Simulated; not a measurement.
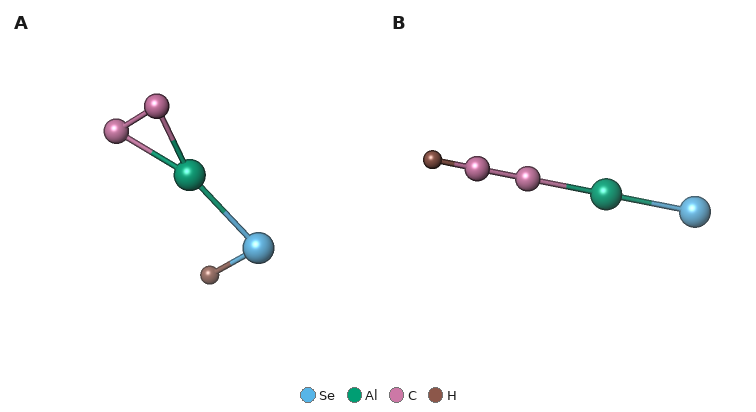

2 stationary structures of one formula. Geometries: PBE0-D4/def2-TZVP. Electronic energies: RHF-CCSD(T) (frozen core)/def2-TZVPP, without zero-point energy. No frequency run is at hand to confirm each as a minimum.

Rank them by energy, lowest first.

Answer. B is lowest (C∞v); A lies 176.7 kJ/mol above it (Cs).

Run times: of two timed runs behind this (CCSD(T)/def2-TZVPP), the shorter took 21 s of wall time and the longer 23 s, on 2 threads of Intel Xeon Platinum 8559C. Shared hosts; development build.
